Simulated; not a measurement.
A series of calculations on HN$_{2}$Cl

## 1. Relaxation

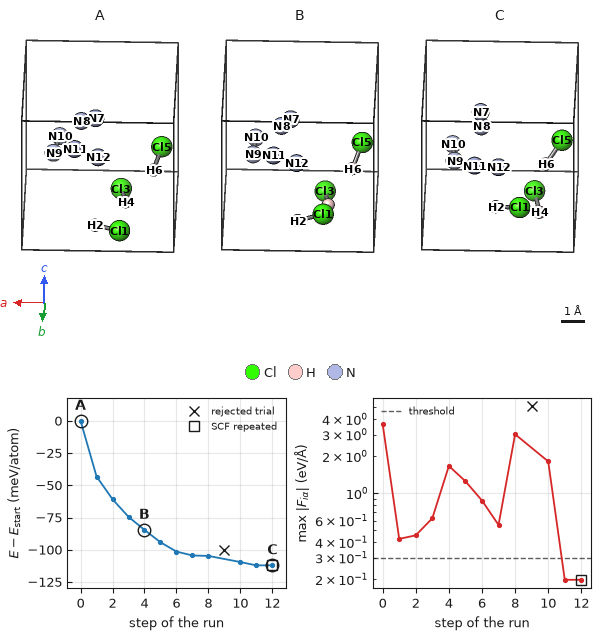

Frames of a relaxation of an amorphous cell of composition HN$_{2}$Cl, marked on the history of the run. A ball-and-stick model of the cell of the calculation, seen from a free direction.

The cell holds 3 HCl + 3 N2. The run prepares the start of a later molecular dynamics calculation, from a guessed geometry.

Level of theory: DFT PBE-D3(BJ), scalar-relativistic, plane waves, PAW. Settings: plane-wave cutoff 420 eV; k-point mesh 1 × 1 × 1; occupations fermi dirac; smearing width 0.02 eV; no spin polarisation; atoms relaxed in a fixed cell; force threshold 0.3 eV/Å; at most 15 steps.

Question: Describe the path.

Answer: After 10 accepted moves (12 points after the start) the energy has fallen by 112 meV per atom. Largest force component: 3.7 eV/Å at the start, 0.2 eV/Å at the end. The line search rejected the trial step at point 9 of the run, counted from 0. 1 step only repeated the SCF at the same geometry. Cl1 moves most: 1.05 Å along [0 −2 3]. Largest moves by element: Cl 1.05 Å, H 1.03 Å, N 0.80 Å. The cell doesn't change. Among the contacts that change: N11–N12 1.130 → 1.103 Å, Cl3–H4 1.280 → 1.295 Å, Cl1–H2 1.280 → 1.290 Å. From step 0 to 4: Cl1 moves most (0.77 Å), energy −84.6 meV per atom. From step 4 to 12: H4 moves most (0.78 Å), energy −27.5 meV per atom.

| step | E − E(0), meV/atom | largest force component, eV/Å | note |
| --- | --- | --- | --- |
| 0 | 0.00 | 3.6534 |  |
| 1 | -43.16 | 0.4266 |  |
| 2 | -60.80 | 0.4561 |  |
| 3 | -74.44 | 0.6274 |  |
| 4 | -84.56 | 1.6684 |  |
| 5 | -94.16 | 1.2531 |  |
| 6 | -101.36 | 0.8742 |  |
| 7 | -104.40 | 0.5537 |  |
| 8 | -104.75 | 3.0180 |  |
| 9 | -100.53 | 5.0786 | rejected |
| 10 | -109.49 | 1.8159 |  |
| 11 | -112.06 | 0.1986 |  |
| 12 | -112.06 | 0.1986 | same geometry, SCF repeated |

Limits of the set-up: the periodic images lie only 6.9 Å apart, so the values are limited by the cell's size.

## 2. Dynamics

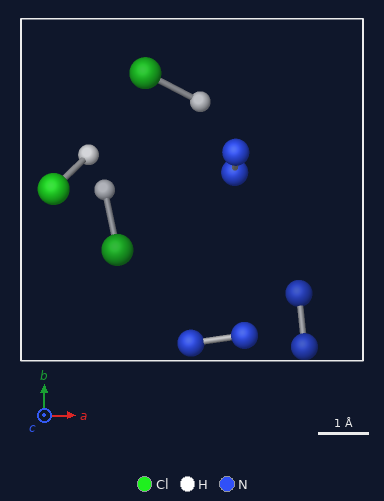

Starting frame of a dynamics run of a periodic cell with 3 HCl + 3 N2 at 0.982 g/cm³. A ball-and-stick model of the simulation cell, seen along the c axis.

Method: DFT PBE-D3(BJ), scalar-relativistic, plane waves, PAW.

Input
```yaml
crystal:
  lattice:
    - [6.889419, 0.0, 0.0]
    - [0.0, 6.889419, 0.0]
    - [0.0, 0.0, 6.889419]
  atoms:
    - { symbol: Cl, position: [0.35971576, 0.83717434, 0.23862993] }
    - { symbol: H, position: [0.52002531, 0.75374754, 0.18959235] }
    - { symbol: Cl, position: [0.27789959, 0.32034655, 0.046374] }
    - { symbol: H, position: [0.24063055, 0.49602567, -0.0093691] }
    - { symbol: Cl, position: [0.09144874, 0.49854644, 0.55369176] }
    - { symbol: H, position: [0.19352376, 0.59859059, 0.43118399] }
    - { symbol: "N", position: [0.62406242, 0.60601438, 0.82990052] }
    - { symbol: "N", position: [0.62087029, 0.54696113, 0.68126975] }
    - { symbol: "N", position: [0.80868449, 0.19317856, 0.19056872] }
    - { symbol: "N", position: [0.82479332, 0.0372839, 0.22151808] }
    - { symbol: "N", position: [0.64956435, 1.0703885, 0.70379824] }
    - { symbol: "N", position: [0.49291693, 1.04777212, 0.68001876] }
basis:
  ecutwfc: 420.0
kpoints:
  mp_grid: { grid: [1, 1, 1] }
hamiltonian:
  xc: pbe
  dispersion: d3bj
scf:
  occupations: { method: fermi_dirac, width: 0.02 }
  lower_state_search: "off"
md:
  timestep: 0.5
  n_steps: 300
  ensemble: nvt_langevin
  temperature: 1500.0
  initial_velocities: maxwell_boltzmann
  seed: 701924
  friction: 0.02
  masses: [{ species: H, mass: 2.014 }]
```

Command:
```bash
dft run input.yaml --threads 1 --pin off --max-ram 3072MiB --backend cpu --events-out ev --progress --plain --runs-dir out
```

**Predict how the run goes.**

The mean temperature in the second half is 1359 K (standard deviation 308 K). The potential energy still changes at the end, so equilibrium isn't shown. The potential energy in the second half lies on average 69.0 meV per atom above the first frame. Root-mean-square distances from the starting positions over the second half, with the common drift of all atoms taken out: H 1.73 Å, N 0.73 Å, Cl 0.54 Å. The heavy atoms stay within a fraction of a molecule's size of their starting places, while the hydrogen atoms travel further, as molecules turn; so short a run doesn't tell a liquid from a solid.

Along the run (each row but the first and the last is the mean over the interval that it begins):

```csv
time (fs),potential energy (meV/atom),T (K)
0.0,0.0,1375
25.0,64.0,1074
50.0,72.6,923
75.0,84.1,1298
100.0,67.2,1656
125.0,56.0,1137
150.0,54.3,704
```

The paths of the atoms:

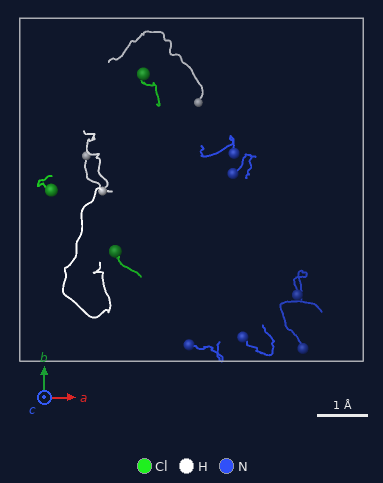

Limits of the set-up: masses were changed (H 2.014 u), which shifts the vibrations; the periodic images lie only 6.9 Å apart, so the values are limited by the cell's size.

## 3. Energy conservation

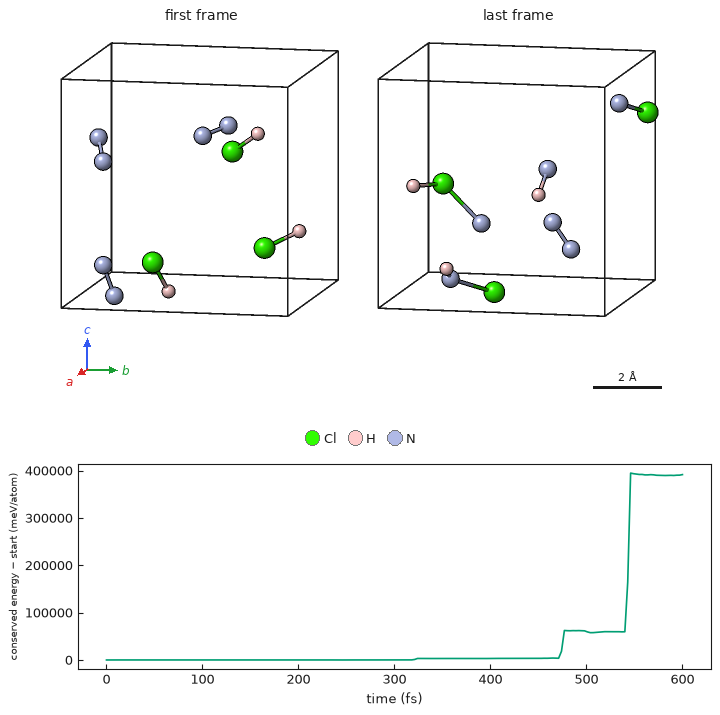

Molecular dynamics of a periodic cell with 3 HCl + 3 N2 at 0.982 g/cm³, 600 fs long. It starts from the last geometry of an earlier run, with fresh velocities. Style: ball-and-stick. Shown: the simulation cell, slightly off an axis.

These are results of DFT PBE-D3(BJ), scalar-relativistic, plane waves, PAW, not measurements. Set-up: plane-wave cutoff 420 eV; k-point mesh 1 × 1 × 1; Fermi-Dirac smearing 0.02 eV; Nosé-Hoover thermostat (NVT); set temperature 1500 K; time step 3 fs; H given the mass 2.014 u; thermostat time 200.0 fs.

**Check the integration.**

The conserved quantity moves between −2.7 and 390000 meV per atom from its start, in jumps that begin near 474 fs. The integration has failed. The time step of 3 fs is long for the fastest vibrations here (lightest element hydrogen). The temperature peaks at 2209290 K, at 546 fs, and is 57365 K at the end.

Limits of the set-up: masses were changed (H 2.014 u), which shifts the vibrations; the periodic images lie only 6.9 Å apart, so the values are limited by the cell's size.

Wall-clock times with 12 atoms in the input: PBE-D3(BJ) relaxation, 20 s; PBE-D3(BJ) dynamics run (2 runs), 6.8 to 8.9 min each. They ran on one thread of Arm Neoverse V1. The times give a sense of scale, and aren't a controlled comparison. The hosts were shared, so the times are rough. The program was a development build.
